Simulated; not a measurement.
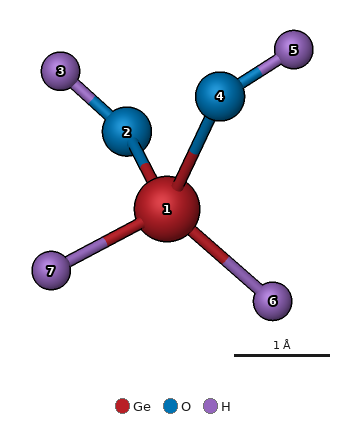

**Figure 1.** The structure as given in the input (ball-and-stick view, seen at a tilt; atoms are numbered from 1 in the order of the input). Sticks mark near contacts.

# Molecular dynamics, with input and output: GeH4O2 (part 1 of 2)

The run: molecular dynamics of GeH4O2. Method and program: RHF/def2-SVP.

It belongs to a series of runs on one base structure; here: dynamics from the start. Figures and captions count atoms from 1; the log counts them from 0 in places.

Input:
```yaml
crystal:
  periodic: [false, false, false]
  atoms:
    - { symbol: Ge, position_ang: [-0.183052, -0.05604, -0.110945] }
    - { symbol: O, position_ang: [-0.303893, 0.103743, 1.636214] }
    - { symbol: H, position_ang: [-0.232137, -0.686081, 2.149796] }
    - { symbol: O, position_ang: [1.400029, -0.695386, -0.532696] }
    - { symbol: H, position_ang: [2.153794, -0.176068, -0.298396] }
    - { symbol: H, position_ang: [-0.37389, 1.357484, -0.648208] }
    - { symbol: H, position_ang: [-1.175752, -1.081153, -0.646565] }
basis:
  gaussian: { orbitals: def2-SVP }
hamiltonian:
  xc: hf
md:
  timestep: 0.5
  n_steps: 166
  ensemble: nve
  temperature: 500.0
  initial_velocities: maxwell_boltzmann
  seed: 746418
```

Machine: 1 thread of Arm Neoverse V2, 24 GiB of memory available, shared host.

Run as:
```bash
dft run input.yaml --threads 1 --pin off --max-ram 2048MiB --backend cpu --events-out ev --progress --plain --runs-dir out
```

What the program printed:
```
Engine: dft, aarch64-unknown-linux-gnu
Functional definition: HF
  exchange = exact_x
  correlation = 0
836 factors; integrals over basis functions are off by at most 3.5e-4 eV
mean field evaluation 1: about -60598.1830 eV, gradient 4.4e1 eV
mean field evaluation 2: about -60598.2193 eV, gradient 4.4e1 eV
mean field evaluation 4: about -60601.8520 eV, gradient 2.4e0 eV
mean field evaluation 8: about -60601.8757 eV, gradient 7.9e-5 eV
mean field -60601.87573186 eV, -2227.0778557190 hartree, gradient 2.6e-5 eV, S^2 0.000000; 0 other end points of the search recorded, 0 dependent functions left out
the calculation of the forces begins
reference -60601.87573186 eV, -2227.0778557190 hartree; 26, 26 occupied and 54, 54 virtual orbitals, 836 factors
md step     0: t =     0.00 fs  T =   500.0 K  F+E_penalty+E_count = -60601.87573186 eV  E_kin = 0.323150 eV  conserved = -60601.55258186 eV  (32 SCF iters)
these checks for a lower state are left out or cut short: starts, cluster_reference, orbital_swaps, neighbouring_geometries, increment
836 factors; integrals over basis functions are off by at most 3.6e-4 eV
mean field evaluation 16: about -60601.8607 eV, gradient 1.6e-3 eV
mean field -60601.86074795 eV, -2227.0773050707 hartree, gradient 1.6e-5 eV, S^2 0.000000; 0 other end points of the search recorded, 0 dependent functions left out
the calculation of the forces begins
reference -60601.86074795 eV, -2227.0773050707 hartree; 26, 26 occupied and 54, 54 virtual orbitals, 836 factors
md step     1: t =     0.50 fs  T =   477.7 K  F+E_penalty+E_count = -60601.86074795 eV  E_kin = 0.308732 eV  conserved = -60601.55201586 eV  (33 SCF iters)
[... from here on the SCF iterations and repeated set-up lines of each step are left out, up to the last step ...]
md step     2: t =     1.00 fs  T =   423.2 K  F+E_penalty+E_count = -60601.82421659 eV  E_kin = 0.273500 eV  conserved = -60601.55071657 eV  (33 SCF iters)
md step     3: t =     1.50 fs  T =   366.0 K  F+E_penalty+E_count = -60601.78601038 eV  E_kin = 0.236557 eV  conserved = -60601.54945343 eV  (33 SCF iters)
md step     4: t =     2.00 fs  T =   334.8 K  F+E_penalty+E_count = -60601.76540377 eV  E_kin = 0.216388 eV  conserved = -60601.54901567 eV  (33 SCF iters)
md step     5: t =     2.50 fs  T =   339.7 K  F+E_penalty+E_count = -60601.76917400 eV  E_kin = 0.219562 eV  conserved = -60601.54961218 eV  (34 SCF iters)
md step     6: t =     3.00 fs  T =   367.7 K  F+E_penalty+E_count = -60601.78837856 eV  E_kin = 0.237635 eV  conserved = -60601.55074385 eV  (34 SCF iters)
md step     7: t =     3.50 fs  T =   392.9 K  F+E_penalty+E_count = -60601.80563874 eV  E_kin = 0.253933 eV  conserved = -60601.55170587 eV  (34 SCF iters)
md step     8: t =     4.00 fs  T =   392.8 K  F+E_penalty+E_count = -60601.80593847 eV  E_kin = 0.253891 eV  conserved = -60601.55204780 eV  (33 SCF iters)
md step     9: t =     4.50 fs  T =   359.6 K  F+E_penalty+E_count = -60601.78401342 eV  E_kin = 0.232388 eV  conserved = -60601.55162579 eV  (33 SCF iters)
md step    10: t =     5.00 fs  T =   303.6 K  F+E_penalty+E_count = -60601.74678931 eV  E_kin = 0.196216 eV  conserved = -60601.55057365 eV  (33 SCF iters)
md step    11: t =     5.50 fs  T =   249.9 K  F+E_penalty+E_count = -60601.71091576 eV  E_kin = 0.161509 eV  conserved = -60601.54940691 eV  (33 SCF iters)
md step    12: t =     6.00 fs  T =   225.1 K  F+E_penalty+E_count = -60601.69437840 eV  E_kin = 0.145468 eV  conserved = -60601.54890994 eV  (34 SCF iters)
md step    13: t =     6.50 fs  T =   240.0 K  F+E_penalty+E_count = -60601.70463046 eV  E_kin = 0.155097 eV  conserved = -60601.54953358 eV  (34 SCF iters)
md step    14: t =     7.00 fs  T =   280.3 K  F+E_penalty+E_count = -60601.73208729 eV  E_kin = 0.181189 eV  conserved = -60601.55089833 eV  (34 SCF iters)
md step    15: t =     7.50 fs  T =   315.2 K  F+E_penalty+E_count = -60601.75582345 eV  E_kin = 0.203718 eV  conserved = -60601.55210568 eV  (34 SCF iters)
md step    16: t =     8.00 fs  T =   316.7 K  F+E_penalty+E_count = -60601.75711440 eV  E_kin = 0.204674 eV  conserved = -60601.55244037 eV  (34 SCF iters)
md step    17: t =     8.50 fs  T =   276.8 K  F+E_penalty+E_count = -60601.73060541 eV  E_kin = 0.178874 eV  conserved = -60601.55173158 eV  (33 SCF iters)
md step    18: t =     9.00 fs  T =   211.6 K  F+E_penalty+E_count = -60601.68712629 eV  E_kin = 0.136754 eV  conserved = -60601.55037263 eV  (33 SCF iters)
md step    19: t =     9.50 fs  T =   152.1 K  F+E_penalty+E_count = -60601.64749540 eV  E_kin = 0.098327 eV  conserved = -60601.54916802 eV  (34 SCF iters)
md step    20: t =    10.00 fs  T =   125.7 K  F+E_penalty+E_count = -60601.63011895 eV  E_kin = 0.081254 eV  conserved = -60601.54886490 eV  (34 SCF iters)
md step    21: t =    10.50 fs  T =   139.5 K  F+E_penalty+E_count = -60601.63974395 eV  E_kin = 0.090172 eV  conserved = -60601.54957228 eV  (33 SCF iters)
md step    22: t =    11.00 fs  T =   177.9 K  F+E_penalty+E_count = -60601.66570061 eV  E_kin = 0.114970 eV  conserved = -60601.55073092 eV  (33 SCF iters)
md step    23: t =    11.50 fs  T =   214.2 K  F+E_penalty+E_count = -60601.69011615 eV  E_kin = 0.138461 eV  conserved = -60601.55165466 eV  (34 SCF iters)
md step    24: t =    12.00 fs  T =   226.8 K  F+E_penalty+E_count = -60601.69852016 eV  E_kin = 0.146584 eV  conserved = -60601.55193587 eV  (34 SCF iters)
md step    25: t =    12.50 fs  T =   209.1 K  F+E_penalty+E_count = -60601.68660100 eV  E_kin = 0.135142 eV  conserved = -60601.55145922 eV  (33 SCF iters)
md step    26: t =    13.00 fs  T =   172.9 K  F+E_penalty+E_count = -60601.66212154 eV  E_kin = 0.111726 eV  conserved = -60601.55039538 eV  (33 SCF iters)
md step    27: t =    13.50 fs  T =   143.1 K  F+E_penalty+E_count = -60601.64182240 eV  E_kin = 0.092511 eV  conserved = -60601.54931123 eV  (33 SCF iters)
md step    28: t =    14.00 fs  T =   144.4 K  F+E_penalty+E_count = -60601.64231309 eV  E_kin = 0.093325 eV  conserved = -60601.54898788 eV  (34 SCF iters)
md step    29: t =    14.50 fs  T =   183.5 K  F+E_penalty+E_count = -60601.66835846 eV  E_kin = 0.118591 eV  conserved = -60601.54976789 eV  (33 SCF iters)
md step    30: t =    15.00 fs  T =   242.7 K  F+E_penalty+E_count = -60601.70798670 eV  E_kin = 0.156835 eV  conserved = -60601.55115212 eV  (34 SCF iters)
md step    31: t =    15.50 fs  T =   290.4 K  F+E_penalty+E_count = -60601.73994201 eV  E_kin = 0.187712 eV  conserved = -60601.55223045 eV  (33 SCF iters)
md step    32: t =    16.00 fs  T =   301.8 K  F+E_penalty+E_count = -60601.74744509 eV  E_kin = 0.195072 eV  conserved = -60601.55237338 eV  (33 SCF iters)
md step    33: t =    16.50 fs  T =   273.2 K  F+E_penalty+E_count = -60601.72810393 eV  E_kin = 0.176589 eV  conserved = -60601.55151484 eV  (33 SCF iters)
md step    34: t =    17.00 fs  T =   224.3 K  F+E_penalty+E_count = -60601.69507664 eV  E_kin = 0.144946 eV  conserved = -60601.55013084 eV  (34 SCF iters)
md step    35: t =    17.50 fs  T =   186.5 K  F+E_penalty+E_count = -60601.66958022 eV  E_kin = 0.120533 eV  conserved = -60601.54904754 eV  (33 SCF iters)
md step    36: t =    18.00 fs  T =   184.5 K  F+E_penalty+E_count = -60601.66817313 eV  E_kin = 0.119231 eV  conserved = -60601.54894229 eV  (34 SCF iters)
md step    37: t =    18.50 fs  T =   220.9 K  F+E_penalty+E_count = -60601.69255851 eV  E_kin = 0.142748 eV  conserved = -60601.54981060 eV  (33 SCF iters)
md step    38: t =    19.00 fs  T =   276.2 K  F+E_penalty+E_count = -60601.72951697 eV  E_kin = 0.178485 eV  conserved = -60601.55103172 eV  (33 SCF iters)
md step    39: t =    19.50 fs  T =   322.1 K  F+E_penalty+E_count = -60601.76011498 eV  E_kin = 0.208190 eV  conserved = -60601.55192540 eV  (33 SCF iters)
md step    40: t =    20.00 fs  T =   337.6 K  F+E_penalty+E_count = -60601.77032348 eV  E_kin = 0.218218 eV  conserved = -60601.55210527 eV  (34 SCF iters)
md step    41: t =    20.50 fs  T =   318.7 K  F+E_penalty+E_count = -60601.75743506 eV  E_kin = 0.205948 eV  conserved = -60601.55148683 eV  (34 SCF iters)
md step    42: t =    21.00 fs  T =   280.2 K  F+E_penalty+E_count = -60601.73139416 eV  E_kin = 0.181075 eV  conserved = -60601.55031938 eV  (33 SCF iters)
md step    43: t =    21.50 fs  T =   249.4 K  F+E_penalty+E_count = -60601.71045016 eV  E_kin = 0.161181 eV  conserved = -60601.54926908 eV  (34 SCF iters)
md step    44: t =    22.00 fs  T =   249.9 K  F+E_penalty+E_count = -60601.71064617 eV  E_kin = 0.161534 eV  conserved = -60601.54911209 eV  (34 SCF iters)
md step    45: t =    22.50 fs  T =   285.1 K  F+E_penalty+E_count = -60601.73427363 eV  E_kin = 0.184235 eV  conserved = -60601.55003859 eV  (33 SCF iters)
md step    46: t =    23.00 fs  T =   333.9 K  F+E_penalty+E_count = -60601.76719037 eV  E_kin = 0.215779 eV  conserved = -60601.55141135 eV  (34 SCF iters)
md step    47: t =    23.50 fs  T =   365.1 K  F+E_penalty+E_count = -60601.78829260 eV  E_kin = 0.235956 eV  conserved = -60601.55233639 eV  (33 SCF iters)
md step    48: t =    24.00 fs  T =   357.2 K  F+E_penalty+E_count = -60601.78313850 eV  E_kin = 0.230845 eV  conserved = -60601.55229300 eV  (33 SCF iters)
md step    49: t =    24.50 fs  T =   310.9 K  F+E_penalty+E_count = -60601.75226617 eV  E_kin = 0.200956 eV  conserved = -60601.55130996 eV  (33 SCF iters)
md step    50: t =    25.00 fs  T =   249.0 K  F+E_penalty+E_count = -60601.71084297 eV  E_kin = 0.160930 eV  conserved = -60601.54991260 eV  (33 SCF iters)
md step    51: t =    25.50 fs  T =   203.3 K  F+E_penalty+E_count = -60601.68034779 eV  E_kin = 0.131420 eV  conserved = -60601.54892771 eV  (34 SCF iters)
md step    52: t =    26.00 fs  T =   196.3 K  F+E_penalty+E_count = -60601.67585261 eV  E_kin = 0.126879 eV  conserved = -60601.54897316 eV  (34 SCF iters)
md step    53: t =    26.50 fs  T =   227.1 K  F+E_penalty+E_count = -60601.69673576 eV  E_kin = 0.146776 eV  conserved = -60601.54995955 eV  (33 SCF iters)
md step    54: t =    27.00 fs  T =   273.4 K  F+E_penalty+E_count = -60601.72790636 eV  E_kin = 0.176690 eV  conserved = -60601.55121664 eV  (33 SCF iters)
md step    55: t =    27.50 fs  T =   306.0 K  F+E_penalty+E_count = -60601.74981671 eV  E_kin = 0.197756 eV  conserved = -60601.55206106 eV  (33 SCF iters)
md step    56: t =    28.00 fs  T =   304.9 K  F+E_penalty+E_count = -60601.74917800 eV  E_kin = 0.197053 eV  conserved = -60601.55212503 eV  (33 SCF iters)
md step    57: t =    28.50 fs  T =   268.7 K  F+E_penalty+E_count = -60601.72504756 eV  E_kin = 0.173678 eV  conserved = -60601.55136985 eV  (34 SCF iters)
md step    58: t =    29.00 fs  T =   215.4 K  F+E_penalty+E_count = -60601.68936561 eV  E_kin = 0.139234 eV  conserved = -60601.55013138 eV  (33 SCF iters)
md step    59: t =    29.50 fs  T =   173.5 K  F+E_penalty+E_count = -60601.66130630 eV  E_kin = 0.112165 eV  conserved = -60601.54914167 eV  (33 SCF iters)
md step    60: t =    30.00 fs  T =   165.2 K  F+E_penalty+E_count = -60601.65591378 eV  E_kin = 0.106795 eV  conserved = -60601.54911855 eV  (33 SCF iters)
md step    61: t =    30.50 fs  T =   190.9 K  F+E_penalty+E_count = -60601.67348880 eV  E_kin = 0.123383 eV  conserved = -60601.55010577 eV  (33 SCF iters)
md step    62: t =    31.00 fs  T =   228.4 K  F+E_penalty+E_count = -60601.69901748 eV  E_kin = 0.147616 eV  conserved = -60601.55140100 eV  (33 SCF iters)
md step    63: t =    31.50 fs  T =   248.2 K  F+E_penalty+E_count = -60601.71260945 eV  E_kin = 0.160429 eV  conserved = -60601.55218022 eV  (34 SCF iters)
md step    64: t =    32.00 fs  T =   232.3 K  F+E_penalty+E_count = -60601.70214712 eV  E_kin = 0.150124 eV  conserved = -60601.55202310 eV  (33 SCF iters)
md step    65: t =    32.50 fs  T =   184.2 K  F+E_penalty+E_count = -60601.67006505 eV  E_kin = 0.119051 eV  conserved = -60601.55101370 eV  (34 SCF iters)
md step    66: t =    33.00 fs  T =   127.4 K  F+E_penalty+E_count = -60601.63205916 eV  E_kin = 0.082369 eV  conserved = -60601.54969036 eV  (33 SCF iters)
md step    67: t =    33.50 fs  T =    92.3 K  F+E_penalty+E_count = -60601.60852831 eV  E_kin = 0.059674 eV  conserved = -60601.54885413 eV  (34 SCF iters)
md step    68: t =    34.00 fs  T =    97.8 K  F+E_penalty+E_count = -60601.61228202 eV  E_kin = 0.063230 eV  conserved = -60601.54905186 eV  (34 SCF iters)
md step    69: t =    34.50 fs  T =   139.6 K  F+E_penalty+E_count = -60601.64034741 eV  E_kin = 0.090229 eV  conserved = -60601.55011832 eV  (34 SCF iters)
md step    70: t =    35.00 fs  T =   193.4 K  F+E_penalty+E_count = -60601.67634063 eV  E_kin = 0.124979 eV  conserved = -60601.55136161 eV  (33 SCF iters)
md step    71: t =    35.50 fs  T =   230.1 K  F+E_penalty+E_count = -60601.70084932 eV  E_kin = 0.148718 eV  conserved = -60601.55213151 eV  (34 SCF iters)
md step    72: t =    36.00 fs  T =   231.4 K  F+E_penalty+E_count = -60601.70169321 eV  E_kin = 0.149586 eV  conserved = -60601.55210730 eV  (33 SCF iters)
md step    73: t =    36.50 fs  T =   198.0 K  F+E_penalty+E_count = -60601.67927795 eV  E_kin = 0.127986 eV  conserved = -60601.55129186 eV  (34 SCF iters)
md step    74: t =    37.00 fs  T =   149.2 K  F+E_penalty+E_count = -60601.64646588 eV  E_kin = 0.096416 eV  conserved = -60601.55005003 eV  (34 SCF iters)
md step    75: t =    37.50 fs  T =   113.5 K  F+E_penalty+E_count = -60601.62249317 eV  E_kin = 0.073384 eV  conserved = -60601.54910931 eV  (33 SCF iters)
md step    76: t =    38.00 fs  T =   112.3 K  F+E_penalty+E_count = -60601.62170057 eV  E_kin = 0.072561 eV  conserved = -60601.54913984 eV  (34 SCF iters)
md step    77: t =    38.50 fs  T =   144.6 K  F+E_penalty+E_count = -60601.64361942 eV  E_kin = 0.093482 eV  conserved = -60601.55013727 eV  (33 SCF iters)
md step    78: t =    39.00 fs  T =   188.3 K  F+E_penalty+E_count = -60601.67309203 eV  E_kin = 0.121695 eV  conserved = -60601.55139746 eV  (33 SCF iters)
md step    79: t =    39.50 fs  T =   214.5 K  F+E_penalty+E_count = -60601.69076049 eV  E_kin = 0.138636 eV  conserved = -60601.55212477 eV  (33 SCF iters)
md step    80: t =    40.00 fs  T =   206.4 K  F+E_penalty+E_count = -60601.68531118 eV  E_kin = 0.133388 eV  conserved = -60601.55192321 eV  (34 SCF iters)
md step    81: t =    40.50 fs  T =   168.6 K  F+E_penalty+E_count = -60601.65985607 eV  E_kin = 0.108957 eV  conserved = -60601.55089953 eV  (33 SCF iters)
md step    82: t =    41.00 fs  T =   124.8 K  F+E_penalty+E_count = -60601.63025456 eV  E_kin = 0.080632 eV  conserved = -60601.54962305 eV  (33 SCF iters)
md step    83: t =    41.50 fs  T =   104.0 K  F+E_penalty+E_count = -60601.61611163 eV  E_kin = 0.067212 eV  conserved = -60601.54889966 eV  (34 SCF iters)
md step    84: t =    42.00 fs  T =   122.6 K  F+E_penalty+E_count = -60601.62847839 eV  E_kin = 0.079261 eV  conserved = -60601.54921703 eV  (35 SCF iters)
md step    85: t =    42.50 fs  T =   173.6 K  F+E_penalty+E_count = -60601.66255072 eV  E_kin = 0.112221 eV  conserved = -60601.55032986 eV  (33 SCF iters)
md step    86: t =    43.00 fs  T =   231.6 K  F+E_penalty+E_count = -60601.70121165 eV  E_kin = 0.149687 eV  conserved = -60601.55152493 eV  (33 SCF iters)
md step    87: t =    43.50 fs  T =   268.6 K  F+E_penalty+E_count = -60601.72576244 eV  E_kin = 0.173568 eV  conserved = -60601.55219469 eV  (34 SCF iters)
md step    88: t =    44.00 fs  T =   268.5 K  F+E_penalty+E_count = -60601.72558023 eV  E_kin = 0.173507 eV  conserved = -60601.55207306 eV  (33 SCF iters)
md step    89: t =    44.50 fs  T =   234.3 K  F+E_penalty+E_count = -60601.70263705 eV  E_kin = 0.151443 eV  conserved = -60601.55119407 eV  (33 SCF iters)
md step    90: t =    45.00 fs  T =   187.1 K  F+E_penalty+E_count = -60601.67084017 eV  E_kin = 0.120908 eV  conserved = -60601.54993192 eV  (34 SCF iters)
md step    91: t =    45.50 fs  T =   155.9 K  F+E_penalty+E_count = -60601.64976145 eV  E_kin = 0.100749 eV  conserved = -60601.54901221 eV  (34 SCF iters)
md step    92: t =    46.00 fs  T =   161.4 K  F+E_penalty+E_count = -60601.65339257 eV  E_kin = 0.104296 eV  conserved = -60601.54909632 eV  (33 SCF iters)
md step    93: t =    46.50 fs  T =   201.5 K  F+E_penalty+E_count = -60601.68039827 eV  E_kin = 0.130235 eV  conserved = -60601.55016295 eV  (33 SCF iters)
md step    94: t =    47.00 fs  T =   252.3 K  F+E_penalty+E_count = -60601.71455432 eV  E_kin = 0.163075 eV  conserved = -60601.55147942 eV  (33 SCF iters)
md step    95: t =    47.50 fs  T =   283.9 K  F+E_penalty+E_count = -60601.73570307 eV  E_kin = 0.183484 eV  conserved = -60601.55221892 eV  (33 SCF iters)
md step    96: t =    48.00 fs  T =   279.2 K  F+E_penalty+E_count = -60601.73244897 eV  E_kin = 0.180473 eV  conserved = -60601.55197617 eV  (33 SCF iters)
md step    97: t =    48.50 fs  T =   244.0 K  F+E_penalty+E_count = -60601.70861691 eV  E_kin = 0.157722 eV  conserved = -60601.55089455 eV  (33 SCF iters)
md step    98: t =    49.00 fs  T =   203.3 K  F+E_penalty+E_count = -60601.68097466 eV  E_kin = 0.131364 eV  conserved = -60601.54961023 eV  (34 SCF iters)
md step    99: t =    49.50 fs  T =   186.1 K  F+E_penalty+E_count = -60601.66925423 eV  E_kin = 0.120300 eV  conserved = -60601.54895417 eV  (34 SCF iters)
md step   100: t =    50.00 fs  T =   207.6 K  F+E_penalty+E_count = -60601.68352468 eV  E_kin = 0.134172 eV  conserved = -60601.54935264 eV  (33 SCF iters)
md step   101: t =    50.50 fs  T =   258.9 K  F+E_penalty+E_count = -60601.71777778 eV  E_kin = 0.167296 eV  conserved = -60601.55048209 eV  (33 SCF iters)
md step   102: t =    51.00 fs  T =   314.0 K  F+E_penalty+E_count = -60601.75459307 eV  E_kin = 0.202967 eV  conserved = -60601.55162560 eV  (33 SCF iters)
md step   103: t =    51.50 fs  T =   346.2 K  F+E_penalty+E_count = -60601.77597382 eV  E_kin = 0.223747 eV  conserved = -60601.55222664 eV  (33 SCF iters)
md step   104: t =    52.00 fs  T =   340.8 K  F+E_penalty+E_count = -60601.77229473 eV  E_kin = 0.220241 eV  conserved = -60601.55205382 eV  (33 SCF iters)
md step   105: t =    52.50 fs  T =   301.9 K  F+E_penalty+E_count = -60601.74627630 eV  E_kin = 0.195134 eV  conserved = -60601.55114198 eV  (33 SCF iters)
md step   106: t =    53.00 fs  T =   251.2 K  F+E_penalty+E_count = -60601.71224892 eV  E_kin = 0.162382 eV  conserved = -60601.54986714 eV  (33 SCF iters)
md step   107: t =    53.50 fs  T =   218.0 K  F+E_penalty+E_count = -60601.68984327 eV  E_kin = 0.140868 eV  conserved = -60601.54897509 eV  (33 SCF iters)
md step   108: t =    54.00 fs  T =   221.9 K  F+E_penalty+E_count = -60601.69251985 eV  E_kin = 0.143390 eV  conserved = -60601.54912941 eV  (34 SCF iters)
md step   109: t =    54.50 fs  T =   259.3 K  F+E_penalty+E_count = -60601.71787704 eV  E_kin = 0.167617 eV  conserved = -60601.55026037 eV  (33 SCF iters)
md step   110: t =    55.00 fs  T =   305.2 K  F+E_penalty+E_count = -60601.74880655 eV  E_kin = 0.197232 eV  conserved = -60601.55157479 eV  (33 SCF iters)
md step   111: t =    55.50 fs  T =   329.7 K  F+E_penalty+E_count = -60601.76529987 eV  E_kin = 0.213069 eV  conserved = -60601.55223113 eV  (33 SCF iters)
md step   112: t =    56.00 fs  T =   317.9 K  F+E_penalty+E_count = -60601.75732314 eV  E_kin = 0.205455 eV  conserved = -60601.55186819 eV  (33 SCF iters)
md step   113: t =    56.50 fs  T =   278.3 K  F+E_penalty+E_count = -60601.73055774 eV  E_kin = 0.179842 eV  conserved = -60601.55071536 eV  (33 SCF iters)
md step   114: t =    57.00 fs  T =   237.2 K  F+E_penalty+E_count = -60601.70279296 eV  E_kin = 0.153305 eV  conserved = -60601.54948843 eV  (33 SCF iters)
md step   115: t =    57.50 fs  T =   222.5 K  F+E_penalty+E_count = -60601.69280631 eV  E_kin = 0.143799 eV  conserved = -60601.54900717 eV  (33 SCF iters)
md step   116: t =    58.00 fs  T =   245.1 K  F+E_penalty+E_count = -60601.70797133 eV  E_kin = 0.158393 eV  conserved = -60601.54957865 eV  (33 SCF iters)
md step   117: t =    58.50 fs  T =   292.2 K  F+E_penalty+E_count = -60601.73960906 eV  E_kin = 0.188842 eV  conserved = -60601.55076692 eV  (33 SCF iters)
md step   118: t =    59.00 fs  T =   336.5 K  F+E_penalty+E_count = -60601.76934568 eV  E_kin = 0.217503 eV  conserved = -60601.55184220 eV  (34 SCF iters)
md step   119: t =    59.50 fs  T =   352.7 K  F+E_penalty+E_count = -60601.78025826 eV  E_kin = 0.227968 eV  conserved = -60601.55228998 eV  (34 SCF iters)
md step   120: t =    60.00 fs  T =   330.1 K  F+E_penalty+E_count = -60601.76525455 eV  E_kin = 0.213340 eV  conserved = -60601.55191427 eV  (33 SCF iters)
md step   121: t =    60.50 fs  T =   277.9 K  F+E_penalty+E_count = -60601.73039644 eV  E_kin = 0.179585 eV  conserved = -60601.55081188 eV  (34 SCF iters)
md step   122: t =    61.00 fs  T =   222.1 K  F+E_penalty+E_count = -60601.69304669 eV  E_kin = 0.143558 eV  conserved = -60601.54948875 eV  (33 SCF iters)
```

Timing: the run behind this (7 atoms in its input) took 2.8 min on one thread of Arm Neoverse V2. The machine was shared, so the time is rough. The program was a development build.
